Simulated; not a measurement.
## Simulated STM of Mo(110)-(rectangular two-atom cell)-Sb, longbridge site

Aim: Tersoff-Hamann images and vacuum spectra of Mo(110)-(rectangular two-atom cell)-Sb, longbridge site.

Calculated with an electronic-structure code; plane-wave DFT, PBE, built-in PAW, in the first sound run; inputs show where later runs differ.

## Step 1: The starting structure

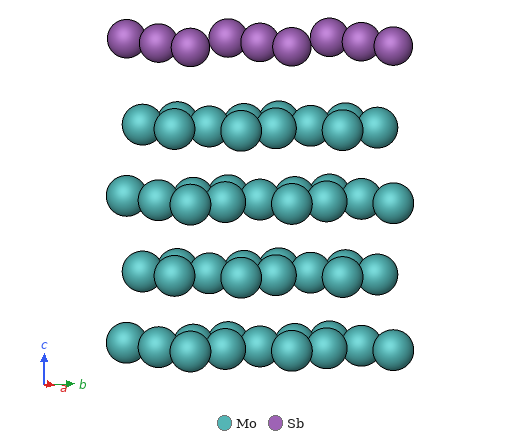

Start, viewed from the side, with the c axis up; molybdenum teal, antimony purple. 2×2×1 cells are drawn. Some periodic images of atoms are drawn too.

The cell holds 9 atoms: 8 Mo and 1 Sb. Cell: a = 4.455 Å, b = 3.150 Å, c = 26.221 Å, α = 90.0°, β = 90.0°, γ = 90.0°. Vacuum lies along c.

## Step 2: Relaxation

The structure is relaxed first, because levels and dipoles at a surface follow the positions of the outer atoms.

File input.yaml:

```yaml
crystal:
  lattice:
    - [4.4547727215, 0.0, 0.0]
    - [0.0, 3.15, 0.0]
    - [0.0, 0.0, 26.2213855392]
  atoms:
    - { symbol: Mo, position: [0.0, 0.0, 0.3241628856] }
    - { symbol: Mo, position: [0.5, 0.5, 0.3241628856] }
    - { symbol: Mo, position: [0.0, 0.5, 0.4091082962] }
    - { symbol: Mo, position: [0.5, 0.0, 0.4091082962] }
    - { symbol: Mo, position: [0.0, 0.0, 0.4940537067] }
    - { symbol: Mo, position: [0.5, 0.5, 0.4940537067] }
    - { symbol: Mo, position: [0.0, 0.5, 0.5789991173] }
    - { symbol: Mo, position: [0.5, 0.0, 0.5789991173] }
    - { symbol: Sb, position: [0.0, 0.0, 0.6758371144] }
kpoints:
  mp_grid: { grid: [6, 9, 1] }
hamiltonian:
  xc: pbe
scf:
  occupations: { method: fermi_dirac, width: 0.1 }
  convergence: { dr2_threshold: 1.0e-08 }
efield:
  axis: 3
  dipole_correction: true
  ramp_position: 0.97
  ramp_width: 0.06
relax:
  f_tol: 0.015
  max_steps: 90
  constraints: [{ sites: [0, 1, 2, 3] }]
output:
  write_potential: true
  write_density: true
  volumetric_format: npy
```

The run is started by

```
> dft run input.yaml --threads 4 --pin off --max-ram 6144MiB --backend cpu --events-out ev --progress --plain --runs-dir out
```

Numbers of over 12 decimals in the logs are rounded to 6 here.

Log:

```text
Engine: dft, x86_64-unknown-linux-gnu
Pseudopotentials: kind: paw
Pseudopotential: Mo, paw, valence charge 14, recommended cutoff 420 eV (normal), Mo.paw
Pseudopotential: Sb, paw, valence charge 15, recommended cutoff 420 eV (normal), Sb.paw
Functional definition: PBE
  parameter kappa = 0.804
  parameter beta = 0.066725
  exchange = pbe_x(kappa = kappa, mu = beta*pi^2/3)
  correlation = pbe_c(beta = beta)
Crystal: 9 atoms, lattice volume = 367.952 Å³
Basis set: ecut = 420 eV, 7203 PW (Γ), exchange–correlation on 60×48×360 points (8 copies of the dense FFT grid, shifted against one another)
Bands: 77, of which v1, the nominal top of the filled ones, is band 64 counted from 1 (63 counted from 0)
Symmetry: 4 space group operations
Space group: Pmm2 (ITA 25), of the structure as read, at distance tolerance 7.2e-5 Å
k-points: 20 of 54
Non-local potential: Mo, projectors of the file, l = 0: 3, l = 1: 2, l = 2: 2, l = 3: 1
Non-local potential: Sb, projectors of the file, l = 0: 2, l = 1: 2, l = 2: 2, l = 3: 2
PAW form: soft (Blöchl's): semilocal exchange-correlation on the pseudo side does not see the compensation charge
PAW one-centre angular grid: Mo, 590 points (default); XC on 64 Gauss nodes
PAW one-centre angular grid: Sb, 590 points (default); XC on 64 Gauss nodes
Initial density: superposition of atomic densities (neutral atoms: chi_scale 0, normalization atom), corrected by the library's trained network
Initial wavefunctions: pseudopotential atomic-orbital guess
Functional: x = pbe(κ = 0.804, μ = 0.219515), c = pbe(β = 0.066725)
SCF iter   1: F=—  HF=-46129.350068 eV  |F-HF|=—  |Δ(HF+E_count)|=         —  Δρ=6.78e-3  dr2=5.64e0  ethr=1.77e-3  p=0.105 e·Å  D=5.18e-2 V/Å  ΔV_dip=-1.36 eV  dr2_dipole=3.61e0  V_vac-E_F(+/−)=3.58/4.93 eV  ⟨swp⟩=8.8  Hψ=7292  notcnv=0
efield: sawtooth ramp at fractional position 0.9700 (set: `efield.ramp_position`, or a place that a band, a saddle search or an elastic batch's reference lends), width 0.0600; the density the first Hamiltonian is built on has a dipole p = 0.105 e·Å; the dipole correction subtracts the counter field D = 5.18e-2 V/Å, which shifts the + side's vacuum level by -1.36 eV against the − side's; the planar-averaged density in the ramp window peaks in size at 3.0e-5 e/Å³
preconditioner: auto → LDOS  [metal: Δε(μ)=0.075 eV  Ē_g=4.187 eV  σ=0.100 eV  W_gap=0.18  n_scr=66 (ndim 8)  ℏωp=14.1 eV  f_vac=0.516  D(μ)=6.67/eV (n_scr^D=32)  β→1.0]
SCF iter   2: F=—  HF=-46129.279172 eV  |F-HF|=—  |Δ(HF+E_count)|=   7.09e-2  Δρ=5.83e-3  dr2=1.88e0  ethr=1.77e-3  p=-0.029 e·Å  D=-1.44e-2 V/Å  ΔV_dip=0.38 eV  dr2_dipole=7.06e-1  V_vac-E_F(+/−)=5.07/4.69 eV  ⟨swp⟩=3.0  Hψ=2165  notcnv=0
SCF iter   3: F=—  HF=-46129.177237 eV  |F-HF|=—  |Δ(HF+E_count)|=   1.02e-1  Δρ=1.04e-3  dr2=3.70e-2  ethr=1.48e-3  p=0.026 e·Å  D=1.28e-2 V/Å  ΔV_dip=-0.34 eV  dr2_dipole=2.05e-2  V_vac-E_F(+/−)=4.39/4.73 eV  ⟨swp⟩=2.4  Hψ=2264  notcnv=0
SCF iter   4: F=—  HF=-46129.177221 eV  |F-HF|=—  |Δ(HF+E_count)|=   1.63e-5  Δρ=5.43e-4  dr2=2.66e-3  ethr=2.91e-5  p=0.021 e·Å  D=1.02e-2 V/Å  ΔV_dip=-0.27 eV  dr2_dipole=4.09e-4  V_vac-E_F(+/−)=4.44/4.71 eV  ⟨swp⟩=2.1  Hψ=2160  notcnv=0
SCF iter   5: F=—  HF=-46129.177040 eV  |F-HF|=—  |Δ(HF+E_count)|=   1.81e-4  Δρ=1.51e-4  dr2=1.75e-4  ethr=2.09e-6  p=0.019 e·Å  D=9.45e-3 V/Å  ΔV_dip=-0.25 eV  dr2_dipole=1.34e-6  V_vac-E_F(+/−)=4.45/4.70 eV  ⟨swp⟩=2.1  Hψ=2001  notcnv=0
SCF iter   6: F=—  HF=-46129.177049 eV  |F-HF|=—  |Δ(HF+E_count)|=   9.14e-6  Δρ=4.37e-5  dr2=1.34e-5  ethr=1.38e-7  p=0.019 e·Å  D=9.22e-3 V/Å  ΔV_dip=-0.24 eV  dr2_dipole=2.13e-7  V_vac-E_F(+/−)=4.45/4.69 eV  ⟨swp⟩=2.5  Hψ=2113  notcnv=0
SCF iter   7: F=—  HF=-46129.177186 eV  |F-HF|=—  |Δ(HF+E_count)|=   1.37e-4  Δρ=1.92e-5  dr2=3.05e-6  ethr=1.05e-8  p=0.019 e·Å  D=9.12e-3 V/Å  ΔV_dip=-0.24 eV  dr2_dipole=4.45e-10  V_vac-E_F(+/−)=4.45/4.69 eV  ⟨swp⟩=2.5  Hψ=2205  notcnv=0
SCF iter   8: F=—  HF=-46129.177157 eV  |F-HF|=—  |Δ(HF+E_count)|=   2.97e-5  Δρ=5.35e-6  dr2=3.10e-7  ethr=2.40e-9  p=0.018 e·Å  D=9.05e-3 V/Å  ΔV_dip=-0.24 eV  dr2_dipole=4.08e-10  V_vac-E_F(+/−)=4.45/4.69 eV  ⟨swp⟩=2.3  Hψ=2318  notcnv=0
SCF iter   9: F=—  HF=-46129.177157 eV  |F-HF|=—  |Δ(HF+E_count)|=   8.02e-8  Δρ=1.80e-6  dr2=3.89e-8  ethr=2.44e-10  p=0.018 e·Å  D=9.03e-3 V/Å  ΔV_dip=-0.24 eV  dr2_dipole=8.90e-9  V_vac-E_F(+/−)=4.45/4.69 eV  ⟨swp⟩=2.9  Hψ=2766  notcnv=0
SCF iter  10: F=-46129.177157 eV  HF=-46129.177157 eV  |F-HF|=6.33e-9  |Δ(HF+E_count)|=   3.51e-8  Δρ=7.81e-7  dr2=4.87e-9  ethr=7.87e-12  p=0.018 e·Å  D=9.02e-3 V/Å  ΔV_dip=-0.24 eV  dr2_dipole=2.28e-10  V_vac-E_F(+/−)=4.45/4.69 eV  ⟨swp⟩=10.3  Hψ=11260  notcnv=0
SCF 1 converged in 10 iterations: F = -46129.177157 eV  dr2 = 4.87e-9
  greatest PAW one-centre occupation: 0.998 electrons in one spin orbital (limit 2), on the Mo atom at site 1 (counted from 0), in its partial waves of l = 0
relax step   1: F+E_penalty+E_count = -46129.17715667 eV  Δ(F+E_penalty+E_count) = +0.000e0 eV  max|allowed force component| = 1.707e0 eV/Å  Δτ_max = 0.0000 Å  (10 SCF iters, accepted)
Initial density: handed on by an earlier stage of this run
Initial wavefunctions: those handed on with the density
iter 1 solved again at ethr=1.04e-3 eV; its pass at ethr=3.10e-3 eV (dr2=1.32e0 eV) is discarded
SCF iter   1: F=—  HF=-46129.505573 eV  |F-HF|=—  |Δ(HF+E_count)|=         —  Δρ=6.79e-3  dr2=1.42e0  ethr=1.04e-3  p=0.018 e·Å  D=9.02e-3 V/Å  ΔV_dip=-0.24 eV  dr2_dipole=4.98e-1  V_vac-E_F(+/−)=4.48/4.72 eV  ⟨swp⟩=1.4  Hψ=5233  notcnv=0
efield: sawtooth ramp at fractional position 0.9700 (set: `efield.ramp_position`, or a place that a band, a saddle search or an elastic batch's reference lends), width 0.0600; the density the first Hamiltonian is built on has a dipole p = 0.018 e·Å; the dipole correction subtracts the counter field D = 9.02e-3 V/Å, which shifts the + side's vacuum level by -0.24 eV against the − side's; the planar-averaged density in the ramp window peaks in size at 2.1e-6 e/Å³
preconditioner: auto → LDOS  [metal: Δε(μ)=0.041 eV  Ē_g=4.190 eV  σ=0.100 eV  W_gap=0.10  n_scr=66 (ndim 8)  ℏωp=14.1 eV  f_vac=0.523  D(μ)=6.58/eV (n_scr^D=32)  β→1.0]
SCF iter   2: F=—  HF=-46129.475653 eV  |F-HF|=—  |Δ(HF+E_count)|=   2.99e-2  Δρ=3.63e-3  dr2=2.26e-1  ethr=1.04e-3  p=-0.002 e·Å  D=-8.08e-4 V/Å  ΔV_dip=0.02 eV  dr2_dipole=2.45e-2  V_vac-E_F(+/−)=4.69/4.67 eV  ⟨swp⟩=3.2  Hψ=2159  notcnv=0
[...]
SCF iter   6: F=—  HF=-46129.484509 eV  |F-HF|=—  |Δ(HF+E_count)|=   1.98e-5  Δρ=1.39e-5  dr2=9.09e-7  ethr=8.12e-9  p=-0.003 e·Å  D=-1.44e-3 V/Å  ΔV_dip=0.04 eV  dr2_dipole=2.87e-9  V_vac-E_F(+/−)=4.73/4.69 eV  ⟨swp⟩=2.8  Hψ=2670  notcnv=0
SCF iter   7: F=—  HF=-46129.484510 eV  |F-HF|=—  |Δ(HF+E_count)|=   5.85e-7  Δρ=4.81e-6  dr2=7.33e-8  ethr=7.16e-10  p=-0.003 e·Å  D=-1.45e-3 V/Å  ΔV_dip=0.04 eV  dr2_dipole=2.57e-9  V_vac-E_F(+/−)=4.73/4.69 eV  ⟨swp⟩=3.0  Hψ=3019  notcnv=0
SCF iter   8: F=—  HF=-46129.484510 eV  |F-HF|=—  |Δ(HF+E_count)|=   1.48e-7  Δρ=1.81e-6  dr2=1.70e-8  ethr=7.87e-12  p=-0.003 e·Å  D=-1.45e-3 V/Å  ΔV_dip=0.04 eV  dr2_dipole=7.66e-10  V_vac-E_F(+/−)=4.73/4.69 eV  ⟨swp⟩=10.7  Hψ=11553  notcnv=0
SCF iter   9: F=-46129.484510 eV  HF=-46129.484510 eV  |F-HF|=2.80e-9  |Δ(HF+E_count)|=   1.60e-8  Δρ=5.86e-7  dr2=1.91e-9  ethr=7.87e-12  p=-0.003 e·Å  D=-1.45e-3 V/Å  ΔV_dip=0.04 eV  dr2_dipole=3.56e-13  V_vac-E_F(+/−)=4.73/4.69 eV  ⟨swp⟩=9.6  Hψ=10006  notcnv=0
SCF 3 converged in 9 iterations: F = -46129.484510 eV  dr2 = 1.91e-9
relax step   3: F+E_penalty+E_count = -46129.48450992 eV  Δ(F+E_penalty+E_count) = -2.679e-2 eV  max|allowed force component| = 2.273e-1 eV/Å  Δτ_max = 0.1618 Å  (9 SCF iters, accepted)
[...]
relax step   4: F+E_penalty+E_count = -46129.49017402 eV  Δ(F+E_penalty+E_count) = -5.664e-3 eV  max|allowed force component| = 4.361e-2 eV/Å  Δτ_max = 0.0453 Å  (8 SCF iters, accepted)
SCF iter   1: F=—  HF=-46129.490366 eV  |F-HF|=—  |Δ(HF+E_count)|=         —  Δρ=3.45e-4  dr2=8.20e-4  ethr=4.21e-6  p=-0.001 e·Å  D=-4.79e-4 V/Å  ΔV_dip=0.01 eV  dr2_dipole=4.40e-5  V_vac-E_F(+/−)=4.70/4.68 eV  ⟨swp⟩=2.1  Hψ=2502  notcnv=0
efield: sawtooth ramp at fractional position 0.9700 (set: `efield.ramp_position`, or a place that a band, a saddle search or an elastic batch's reference lends), width 0.0600; the density the first Hamiltonian is built on has a dipole p = -0.001 e·Å; the dipole correction subtracts the counter field D = -4.79e-4 V/Å, which shifts the + side's vacuum level by +0.01 eV against the − side's; the planar-averaged density in the ramp window peaks in size at 1.4e-6 e/Å³
preconditioner: auto → LDOS  [metal: Δε(μ)=0.058 eV  Ē_g=4.212 eV  σ=0.100 eV  W_gap=0.14  n_scr=66 (ndim 8)  ℏωp=14.1 eV  f_vac=0.528  D(μ)=6.85/eV (n_scr^D=32)  β→1.0]
SCF iter   2: F=—  HF=-46129.490336 eV  |F-HF|=—  |Δ(HF+E_count)|=   3.06e-5  Δρ=1.46e-4  dr2=1.80e-4  ethr=6.46e-7  p=-0.001 e·Å  D=-5.11e-4 V/Å  ΔV_dip=0.01 eV  dr2_dipole=3.36e-6  V_vac-E_F(+/−)=4.70/4.68 eV  ⟨swp⟩=2.0  Hψ=2188  notcnv=0
SCF iter   3: F=—  HF=-46129.490316 eV  |F-HF|=—  |Δ(HF+E_count)|=   2.00e-5  Δρ=6.25e-5  dr2=3.13e-5  ethr=1.41e-7  p=-0.001 e·Å  D=-5.86e-4 V/Å  ΔV_dip=0.02 eV  dr2_dipole=2.25e-9  V_vac-E_F(+/−)=4.70/4.68 eV  ⟨swp⟩=2.6  Hψ=2719  notcnv=0
SCF iter   4: F=—  HF=-46129.490441 eV  |F-HF|=—  |Δ(HF+E_count)|=   1.25e-4  Δρ=1.00e-5  dr2=5.04e-7  ethr=2.46e-8  p=-0.001 e·Å  D=-5.39e-4 V/Å  ΔV_dip=0.01 eV  dr2_dipole=3.73e-9  V_vac-E_F(+/−)=4.70/4.68 eV  ⟨swp⟩=2.6  Hψ=2292  notcnv=0
SCF iter   5: F=—  HF=-46129.490412 eV  |F-HF|=—  |Δ(HF+E_count)|=   2.92e-5  Δρ=2.61e-6  dr2=3.04e-8  ethr=3.97e-10  p=-0.001 e·Å  D=-5.43e-4 V/Å  ΔV_dip=0.01 eV  dr2_dipole=4.04e-10  V_vac-E_F(+/−)=4.70/4.68 eV  ⟨swp⟩=2.8  Hψ=3059  notcnv=0
SCF iter   6: F=-46129.490412 eV  HF=-46129.490412 eV  |F-HF|=8.46e-9  |Δ(HF+E_count)|=   4.42e-8  Δρ=9.41e-7  dr2=4.82e-9  ethr=7.87e-12  p=-0.001 e·Å  D=-5.43e-4 V/Å  ΔV_dip=0.01 eV  dr2_dipole=2.40e-10  V_vac-E_F(+/−)=4.70/4.68 eV  ⟨swp⟩=10.2  Hψ=11216  notcnv=0
SCF 5 converged in 6 iterations: F = -46129.490412 eV  dr2 = 4.82e-9
relax step   5: F+E_penalty+E_count = -46129.49041187 eV  Δ(F+E_penalty+E_count) = -2.378e-4 eV  max|allowed force component| = 1.160e-2 eV/Å  Δτ_max = 0.0057 Å  (6 SCF iters, accepted)
NSCF: frozen V_eff on 20 k-points
the band table was solved once a step of the walk had ended and its energy, with any forces and stress, was formed, with the checks that follow a solve (6610 applications of the Hamiltonian). They found nothing against the state; the energy, forces and stress were not computed again (output.eigenvalues in the input reference)
WARN: The output density's exchange-correlation potential varies sharply where the density is thin. Do not read a vacuum level from v_tot or v_xc, or from such a field of the output density. On a cell that repeats whose density bears no net charge and no dipole along the vacuum's axis use v_es (v_loc + v_h of the components); under efield.dipole_correction with no amplitude use v_es + v_field, which holds any externa [...]
SCF converged after 6 iterations
Free energy (F): -46129.490412 eV
Harris-Foulkes:  -46129.490412 eV  (|F-HF|=8.46e-9)
Internal energy: -46129.263347 eV  (E = F + TS)
E sigma→0 (E₀):  -46129.376879 eV
Entropy (-TS):   -0.227065 eV (-25.229 meV/atom)
Fermi energy:    5.259999 eV
Dipole field:    D = -0.000558 V/Å  (p = -0.001135 e·Å, saw-weighted, corrected)
Work function:   Φ+ = 4.6987 eV   Φ− = 4.6841 eV
Levels:          The Fermi level and band energies are counted from a zero that moves with the ramp; work functions are not
--- Per-component energies (eV) ---
  E_band       = -2425.704648
  E_kinetic    = 3725.984808
  E_local      = -175774.073103  (includes V_loc(G=0)·N_el)
  E_nonlocal   = 1506.615977
  E_hartree    = 85841.886983
  E_xc         = -1601.165669
  E_vxc        = -1921.205491  (∫ρ·V_xc dr)
  E_paw        = -30185.901480  (= ΣΔE_a)
  E_vpaw       = -1646.754517  (= ΣTr[D̂ρ^β])
  E_aug_tail   = 0.000337  (compensation charges beyond the density's cutoff)
  E_efield     = 0.000000  (sawtooth field / dipole correction)
  E_vefield    = -0.043213  (∫n·V_field dr)
  E_ewald      = 70357.388799
  E_smearing   = -0.227065  (= −TS)
  E_closure    = -0.000000  (closes the sum)
  Σ components = -46129.490412   (vs F -46129.490412, Δ=0.00e0)
--- Forces (eV/Å), atoms counted from 1 ---
  atom   1  Mo     0.00000000     0.00000000     0.41235194
  atom   2  Mo     0.00000000     0.00000000     0.59436836
  atom   3  Mo     0.00000000    -0.00000000    -0.44977212
  atom   4  Mo     0.00000000    -0.00000000    -0.55362606
  atom   5  Mo     0.00000000    -0.00000000    -0.00518905
  atom   6  Mo     0.00000000    -0.00000000    -0.00000101
  atom   7  Mo     0.00000000    -0.00000000    -0.01039546
  atom   8  Mo     0.00000000     0.00000000     0.01160229
  atom   9  Sb     0.00000000     0.00000000     0.00065985
  max |Σ_I F_I| component: 1.27e-6 eV/Å
--- Band table (eV; the first three rows and the last of 20) ---
  k-point 0: bands = [... 60 lower, 4.7366, 5.6255, 5.6302, 5.8861, 6.0296, 6.3401, 6.4698, 6.4893, ... 9 higher]
  k-point 1: bands = [... 60 lower, 4.6408, 4.8469, 5.6299, 5.9628, 6.2274, 6.3818, 6.4314, 6.5693, ... 9 higher]
  k-point 2: bands = [... 60 lower, 4.4406, 4.7167, 5.1402, 5.4259, 5.7657, 5.9555, 6.4595, 6.5818, ... 9 higher]
  k-point 19: bands = [... 60 lower, 5.2136, 5.8593, 6.2652, 6.4847, 6.6533, 6.6615, 6.6916, 6.8241, ... 9 higher]
--- Relaxed structure (5 steps of the walk, 5 accepted, 0 SCFs on fresh bases) ---
  F+E_penalty+E_count = -46129.49041187 eV   max|allowed force component| = 1.160e-2 eV/Å
  atoms:
    - { symbol: Mo, position: [0.0, 0.0, 0.3241628856] }
    - { symbol: Mo, position: [0.5, 0.500000, 0.3241628856] }
    - { symbol: Mo, position: [0.0, 0.500000, 0.4091082962] }
    - { symbol: Mo, position: [0.5, 0.0, 0.4091082962] }
    - { symbol: Mo, position: [0.0, -2.0546609468583447e-19, 0.493609] }
    - { symbol: Mo, position: [0.5, 0.500000, 0.495356] }
    - { symbol: Mo, position: [0.0, 0.500000, 0.576721] }
    - { symbol: Mo, position: [0.5, 1.004601384404362e-18, 0.581173] }
    - { symbol: Sb, position: [0.0, -5.459475464992622e-18, 0.664022] }
```

It took 62 s on 4 threads of Intel Xeon Platinum 8375C at 2.90GHz (Ice Lake), shared host; peak memory 1.2 GiB.

The steps of the relaxation:

| step | energy less that of the first step (eV) | largest force component (eV/Å) |
| --- | --- | --- |
| 1 | 0.0000 | 1.7065 |
| 2 | -0.2806 | 0.3995 |
| 3 | -0.3074 | 0.2273 |
| 4 | -0.3130 | 0.0436 |
| 5 | -0.3133 | 0.0116 |

Forces are held to the 4 operations that the run works with; a distortion that breaks them can't arise in this run.

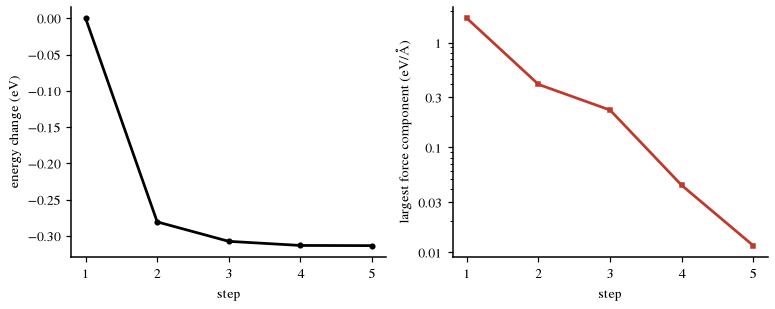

Energy and largest force along the relaxation.

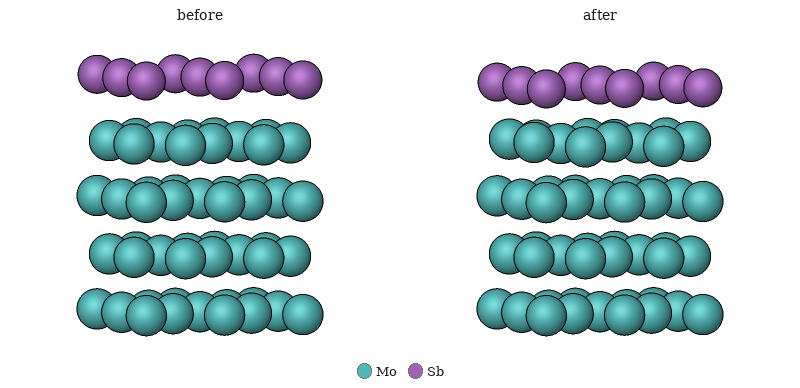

The structure before and after the relaxation, drawn at the same scale.

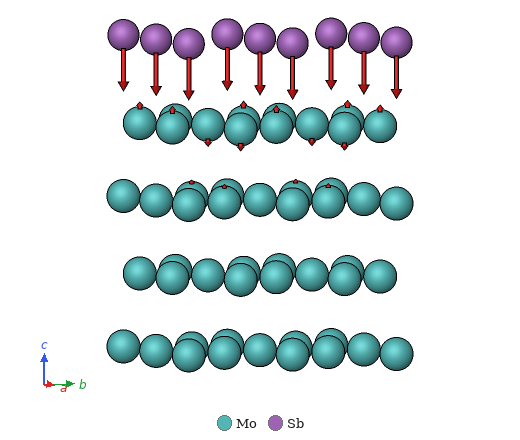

Displacements in the relaxation, exaggerated; the longest in the cell stands for 0.31 Å. 2×2×1 cells are drawn. Some periodic images of atoms are drawn too.

The atoms that moved most (Å):

| atom | dx | dy | dz | length |
| --- | --- | --- | --- | --- |
| Sb9 | 0.000 | 0.000 | -0.310 | 0.310 |
| Mo7 | 0.000 | 0.000 | -0.060 | 0.060 |
| Mo8 | 0.000 | 0.000 | 0.057 | 0.057 |
| Mo6 | 0.000 | 0.000 | 0.034 | 0.034 |
| Mo5 | 0.000 | 0.000 | -0.012 | 0.012 |

Numbers from this step:

| Quantity | Value |
| --- | --- |
| energy at zero smearing | -46129.3769 eV |
| work function, upper face | 4.699 eV |
| dipole along the normal | -0.001135 e·Å |

The relaxation took 5 steps and lowered the energy by 0.31 eV; the largest force on the free atoms ends at 0.012 eV/Å.

The work function of the upper face is 4.70 eV.

[end of part 1 of 3]

[Logs are printed without paths, hosts, clocks, repeated set-up lines and the standing remarks that a program may print on its own settings, such as how far it seeks lower states.]

[Hosts, paths, dates, database ids (printed as entryN), source tags and the programs' standing remarks are cut or masked in the printed files.]
